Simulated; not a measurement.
# Honeycomb ZnSe monolayer: how its atoms lie

Honeycomb ZnSe monolayer; a = 4.065 Å in the plane. Cell and atoms were relaxed with PBE with D3(BJ) dispersion.

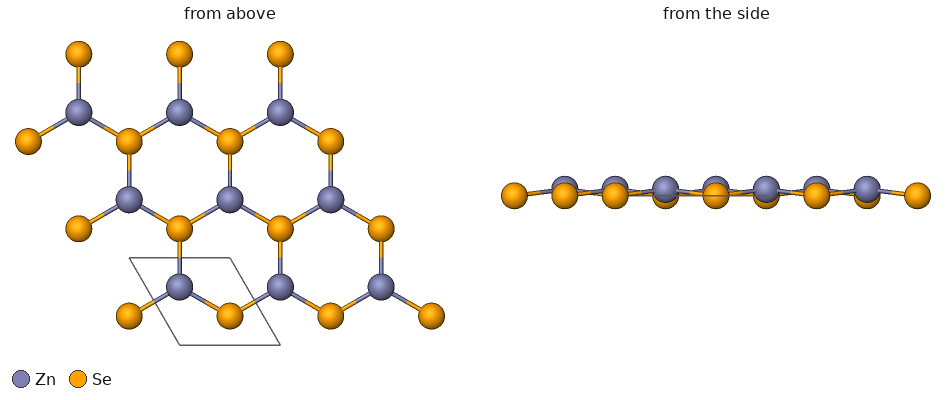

From bottom to top the planes hold Se, Zn, and the layer measures 0.26 Å from the lowest to the highest nuclei. Around each Zn lie three Se, in a flat triangle, 2.36 Å away.

Cost of the run (cell relaxation, PBE-D3(BJ), ZnSe, 2 atoms, k-mesh 12×12×1, cutoff 420 eV): 40 s of wall time on 2 threads of Arm Neoverse V2, shared host.
